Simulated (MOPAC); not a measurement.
**Geometry relaxation of GeHBr (charge +1)**

The run: geometry relaxation of GeHBr, charge +1, multiplicity 2. Method and program: PM6-D3, unrestricted, dispersion D3 (MOPAC 23.2.5).

The geometry was optimised with PM6-D3.

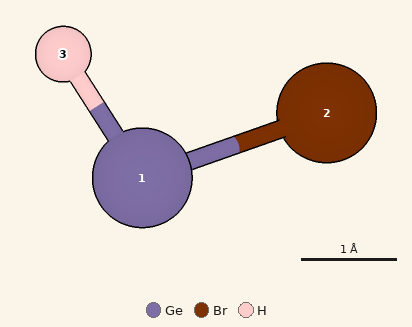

Fig. 1: The input geometry (ball-and-stick view, seen at a tilt; atoms are numbered from 1 in the order of the input). Sticks mark near contacts. Bond lengths as drawn: Br–Ge 2.31 Å and Ge–H 1.55 Å.

The input (mol.mop):
```
PM6-D3 DOUBLET CYCLES=300 GNORM=0.05 DISP CHARGE=1 UHF AUX(PRECISION=6) T=10M THREADS=1
BrGeH charge 1

Ge 0.340380 1 -0.825962 1 0.078470 1
Br 0.690071 1 1.410072 1 0.517602 1
H -1.016761 1 -0.768802 1 -0.658249 1
```

Launched with:
```bash
mopac mol.mop
```

Output:
```
MOPAC v23.2.5
PM6-D3 CALCULATION RESULTS

 *  PM6-D3     - CORRECT DISPERSION USING D3 METHOD
 *  DOUBLET    - SPIN STATE DEFINED AS A DOUBLET
 *  UHF        - UNRESTRICTED HARTREE-FOCK CALCULATION
 *
 *
 *
 *                 CHARGE ON SYSTEM = +1
 *
 *
 *
 *  THREADS=1  - MULTI-THREADING NOT USED
 *  CYCLES=    - DO A MAXIMUM OF 300 STEPS
 *  GNORM      - EXIT WHEN GRADIENT NORM DROPS BELOW 0.050
 *  AUX        - OUTPUT AUXILIARY INFORMATION
 *  DISP       - PRINT DISPERSION AND HYDROGEN BOND ENERGIES
PM6-D3 DOUBLET CYCLES=300 GNORM=0.05 DISP CHARGE=1 UHF AUX(PRECISION=6) T=10M THREADS=1
 BrGeH charge 1

   ATOM   CHEMICAL          X               Y               Z
  NUMBER   SYMBOL      (ANGSTROMS)     (ANGSTROMS)     (ANGSTROMS)

     1      Ge          0.34038000  *  -0.82596200  *   0.07847000  *
     2      Br          0.69007100  *   1.41007200  *   0.51760200  *
     3       H         -1.01676100  *  -0.76880200  *  -0.65824900  *

          CARTESIAN COORDINATES

    NO.       ATOM           X           Y           Z

     1        Ge          0.3404     -0.8260      0.0785
     2        Br          0.6901      1.4101      0.5176
     3         H         -1.0168     -0.7688     -0.6582

           Empirical Formula: H Ge Br  =     3 atoms

      MOLECULAR POINT GROUP   :   Cs

 DOUBLET STATE CALCULATION

          UHF CALCULATION, NO. OF ALPHA ELECTRONS =    6
                           NO. OF BETA  ELECTRONS =    5

          Geometry optimization using EF

          DIAGONAL MATRIX USED AS START HESSIAN
```

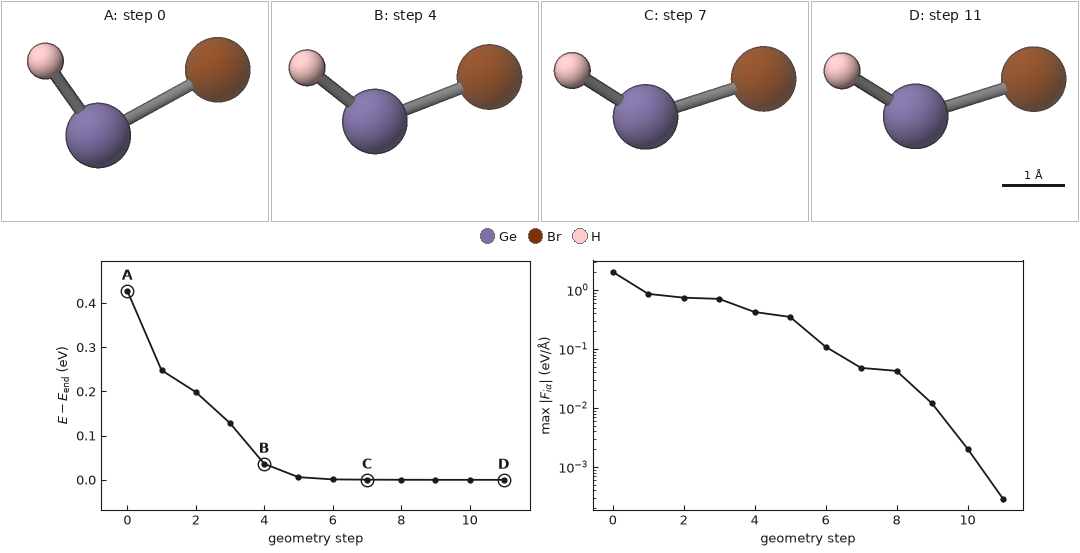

Fig. 2: Frames of the relaxation (ball-and-stick view, seen at a tilt) above the curves, on which the letters mark them (steps are counted from 0).

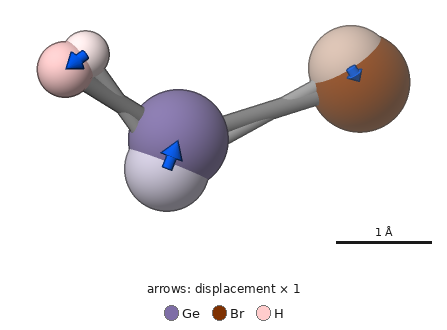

Fig. 3: Start (faint) and end (solid) with the displacements as blue arrows, at true length (ball-and-stick view, seen at a tilt). The two geometries are laid on each other by the best rigid fit. Ge1 moves most after the best rigid fit: 0.33 Å. By element the largest moves are Ge 0.33 Å, H 0.28 Å, Br 0.19 Å. Among the contacts that change: Ge1–Br2 2.305 → 2.120 Å, Ge1–H3 1.545 → 1.501 Å. Among the angles that change: Br2–Ge1–H3 100.8° → 133.9°. After 11 geometry steps the energy has fallen by 0.428 eV. Largest force component: 2 eV/Å at the start, 0.00029 eV/Å at the end. (Atoms are counted from 1 in the order of the input.)

```
 CYCLE:     1 TIME:   0.008 TIME LEFT: 10.00M  GRAD.:    60.590 HEAT:  230.1258
 CYCLE:     2 TIME:   0.004 TIME LEFT: 10.00M  GRAD.:    34.540 HEAT:  225.9757
 CYCLE:     3 TIME:   0.000 TIME LEFT: 10.00M  GRAD.:    30.784 HEAT:  224.8389
 CYCLE:     4 TIME:   0.004 TIME LEFT: 10.00M  GRAD.:    26.119 HEAT:  223.2171
 CYCLE:     5 TIME:   0.004 TIME LEFT: 10.00M  GRAD.:    14.876 HEAT:  221.0912
 CYCLE:     6 TIME:   0.000 TIME LEFT: 10.00M  GRAD.:    16.177 HEAT:  220.3954
 CYCLE:     7 TIME:   0.008 TIME LEFT: 10.00M  GRAD.:     3.160 HEAT:  220.2781
 CYCLE:     8 TIME:   0.000 TIME LEFT: 10.00M  GRAD.:     2.119 HEAT:  220.2632
 CYCLE:     9 TIME:   0.004 TIME LEFT: 10.00M  GRAD.:     1.684 HEAT:  220.2580
 CYCLE:    10 TIME:   0.000 TIME LEFT: 10.00M  GRAD.:     0.343 HEAT:  220.2554
 CYCLE:    11 TIME:   0.004 TIME LEFT: 10.00M  GRAD.:     0.090 HEAT:  220.2552
 CYCLE:    12 TIME:   0.000 TIME LEFT: 10.00M  GRAD.:     0.011 HEAT:  220.2552

     GRADIENT =  0.01091 IS LESS THAN CUTOFF =  0.05000

 -------------------------------------------------------------------------------
 PM6-D3 DOUBLET CYCLES=300 GNORM=0.05 DISP CHARGE=1 UHF AUX(PRECISION=6) T=10M THREADS=1
 BrGeH charge 1

     GEOMETRY OPTIMISED USING EIGENVECTOR FOLLOWING (EF).
     SCF FIELD WAS ACHIEVED

                              PM6-D3 CALCULATION

          FINAL HEAT OF FORMATION =        220.25517 KCAL/MOL =     921.54765 KJ/MOL

          TOTAL ENERGY            =      -7209.24337 KCAL/MOL = ELECTRONIC ENERGY + CORE-CORE REPULSION
          ENERGY OF ATOMS         =       7429.65800 KCAL/MOL
                              SUM =        220.41463 KCAL/MOL
          DISPERSION ENERGY       =         -0.15946 KCAL/MOL
                              SUM =        220.25517 KCAL/MOL = FINAL HEAT OF FORMATION

          TOTAL ENERGY            =       -312.62238 EV
          ELECTRONIC ENERGY       =       -518.61928 EV
          CORE-CORE REPULSION     =        205.99690 EV
          COSMO AREA              =         99.14 SQUARE ANGSTROMS
          COSMO VOLUME            =         87.24 CUBIC ANGSTROMS

          GRADIENT NORM           =          0.01091          =       0.00630 PER ATOM
          IONIZATION POTENTIAL    =         13.621912 EV
          ALPHA SOMO LUMO (EV)    =        -13.622 -7.521
          BETA  SOMO LUMO (EV)    =        -16.631 -7.496
          NO. OF ALPHA ELECTRONS  =          6
          NO. OF BETA  ELECTRONS  =          5
          MOLECULAR WEIGHT        =        153.5019         POINT GROUP:  Cs

          MOLECULAR DIMENSIONS (Angstroms)

            Atom       Atom       Distance
            H     3   Br     2     3.34012
           Ge     1    H     3     0.68679
           Br     2   Ge     1     0.00000

          SCF CALCULATIONS        =         13

          WALL-CLOCK TIME         =      0.043 SECONDS
          COMPUTATION TIME        =      0.026 SECONDS

   ATOM   CHEMICAL          X               Y               Z
  NUMBER   SYMBOL      (ANGSTROMS)     (ANGSTROMS)     (ANGSTROMS)

     1      Ge          0.28525014  *  -0.68175349  *   0.06425889  *
     2      Br          0.72432166  *   1.33952626  *   0.52854070  *
     3       H         -0.85386140  *  -1.36450515  *  -0.63504209  *

                             CARTESIAN COORDINATES

   1   Ge        0.285250140    -0.681753488     0.064258887
   2   Br        0.724321657     1.339526259     0.528540696
   3    H       -0.853861401    -1.364505149    -0.635042089

           Empirical Formula: H Ge Br  =     3 atoms

      MOLECULAR POINT GROUP   :   Cs

          ALPHA EIGENVALUES
 -32.46857 -24.15401 -18.73530 -16.95742 -16.95477 -13.62191  -7.52129  -6.26194
  -3.29860 105.59035 105.72231 105.73196 106.39213 106.39226

           BETA EIGENVALUES
 -31.61183 -23.66542 -17.90295 -16.86733 -16.63139  -7.49580  -7.27538  -5.93133
  -2.79971 106.02570 106.02634 106.37263 106.72841 106.76065

              NET ATOMIC CHARGES AND DIPOLE CONTRIBUTIONS

  ATOM NO.   TYPE          CHARGE      No. of ELECS.   s-Pop       p-Pop       d-Pop
    1         Ge           0.870290        3.1297     1.43215     1.69756
    2         Br           0.059783        6.9402     1.96362     4.97116     0.00544
    3          H           0.069927        0.9301     0.93007
 DIPOLE           X         Y         Z       TOTAL
 POINT-CHG.    -1.318    -4.681    -1.240     5.019
 HYBRID        -0.479     1.230    -0.126     1.326
 SUM           -1.797    -3.451    -1.366     4.124

          ATOMIC ORBITAL ELECTRON POPULATIONS

     Atom    s        px        py        pz      x^2-y^2     xz        z^2       yz        xy
    1 Ge   1.43215   0.70830   0.63280   0.35646
    2 Br   1.96362   1.85452   1.31580   1.80084   0.00240   0.00012   0.00082   0.00100   0.00110
    3  H   0.93007

                    (SZ)    =    0.500000
                    (S**2)  =    0.755553

          ATOMIC ORBITAL SPIN POPULATIONS

    Atom   Total    s     px     py     pz   x^2-y^2  xz     z^2    yz     xy
         Atomic
    1 Ge  0.7006  0.168  0.327  0.130  0.075
    2 Br  0.1919  0.000  0.018  0.181 -0.007  0.000  0.000  0.000  0.000  0.000
    3  H  0.1075  0.108

 *                    *
 * JOB ENDED NORMALLY *
 *                    *

 TOTAL JOB TIME:             0.05 SECONDS

 == MOPAC DONE ==
```

Trajectory as extended XYZ (Å, eV, eV/Å), 12 frames, from step=0 to step=11:
```
3
Properties=species:S:1:pos:R:3:forces:R:3 step=0 energy=9.97920
Ge    0.3404   -0.8260    0.0785   -0.5496   2.0268  -0.0766
Br    0.6901    1.4101    0.5176    0.1801  -1.3634  -0.0524
H    -1.0168   -0.7688   -0.6582    0.3695  -0.6634   0.1290
3
Properties=species:S:1:pos:R:3:forces:R:3 step=1 energy=9.79923
Ge    0.3476   -0.7498    0.0908   -0.8578   0.6995  -0.3924
Br    0.6818    1.3416    0.5055    0.4183  -0.0557   0.2229
H    -1.0044   -0.8057   -0.6556    0.4395  -0.6438   0.1695
3
Properties=species:S:1:pos:R:3:forces:R:3 step=2 energy=9.74994
Ge    0.3446   -0.7195    0.0926   -0.7398   0.0539  -0.3993
Br    0.6822    1.3188    0.5032    0.4960   0.5435   0.3318
H    -0.9829   -0.8602   -0.6498    0.2439  -0.5974   0.0675
3
Properties=species:S:1:pos:R:3:forces:R:3 step=3 energy=9.67961
Ge    0.3328   -0.7009    0.0882   -0.3419  -0.1867  -0.2081
Br    0.6896    1.3134    0.5066    0.4422   0.7055   0.3203
H    -0.9482   -0.9694   -0.6429   -0.1003  -0.5188  -0.1122
3
Properties=species:S:1:pos:R:3:forces:R:3 step=4 energy=9.58742
Ge    0.3111   -0.6887    0.0776   -0.1097  -0.1204  -0.0736
Br    0.7057    1.3235    0.5166    0.2370   0.4227   0.1766
H    -0.9075   -1.1621   -0.6420   -0.1273  -0.3022  -0.1031
3
Properties=species:S:1:pos:R:3:forces:R:3 step=5 energy=9.55725
Ge    0.2866   -0.6763    0.0656   -0.3487  -0.3255  -0.2271
Br    0.7244    1.3363    0.5282    0.0162   0.1071   0.0208
H    -0.8658   -1.3828   -0.6436    0.3325   0.2184   0.2063
3
Properties=species:S:1:pos:R:3:forces:R:3 step=6 energy=9.55216
Ge    0.2886   -0.6882    0.0654   -0.0080   0.1089   0.0075
Br    0.7226    1.3425    0.5279    0.0049  -0.0743  -0.0055
H    -0.8675   -1.3357   -0.6393    0.0031  -0.0346  -0.0020
3
Properties=species:S:1:pos:R:3:forces:R:3 step=7 energy=9.55152
Ge    0.2872   -0.6851    0.0650   -0.0477   0.0306  -0.0229
Br    0.7235    1.3412    0.5283    0.0009  -0.0408  -0.0040
H    -0.8633   -1.3512   -0.6388    0.0468   0.0102   0.0269
3
Properties=species:S:1:pos:R:3:forces:R:3 step=8 energy=9.55129
Ge    0.2863   -0.6832    0.0646   -0.0425  -0.0007  -0.0235
Br    0.7240    1.3403    0.5284    0.0005  -0.0168  -0.0015
H    -0.8591   -1.3593   -0.6374    0.0419   0.0175   0.0250
3
Properties=species:S:1:pos:R:3:forces:R:3 step=9 energy=9.55118
Ge    0.2848   -0.6810    0.0641    0.0005  -0.0119  -0.0012
Br    0.7245    1.3392    0.5286   -0.0007   0.0076   0.0005
H    -0.8522   -1.3680   -0.6345    0.0002   0.0043   0.0007
3
Properties=species:S:1:pos:R:3:forces:R:3 step=10 energy=9.55117
Ge    0.2852   -0.6817    0.0642   -0.0016  -0.0020  -0.0012
Br    0.7244    1.3395    0.5286   -0.0001   0.0004   0.0000
H    -0.8537   -1.3650   -0.6350    0.0016   0.0016   0.0012
3
Properties=species:S:1:pos:R:3:forces:R:3 step=11 energy=9.55117
Ge    0.2853   -0.6818    0.0643   -0.0002   0.0000  -0.0003
Br    0.7243    1.3395    0.5285    0.0001  -0.0001   0.0001
H    -0.8539   -1.3645   -0.6350    0.0001   0.0001   0.0002
```

Results in brief:

| quantity | value |
| --- | --- |
| outcome | converged |
| total energy | −11.488661 hartree |
| dispersion energy | −0.000254 hartree |
| heat of formation | 220.26 kcal/mol |
| basis functions | 14 |
| largest force | 0.000 eV/Å |
| ⟨S²⟩ | 0.756 |
| hardware | 1 thread of Intel Xeon (Granite Rapids), 64 GiB of memory available, shared host |
| peak memory | 0.087 GiB |

Notes:

MOPAC's energies along a path are heats of formation.
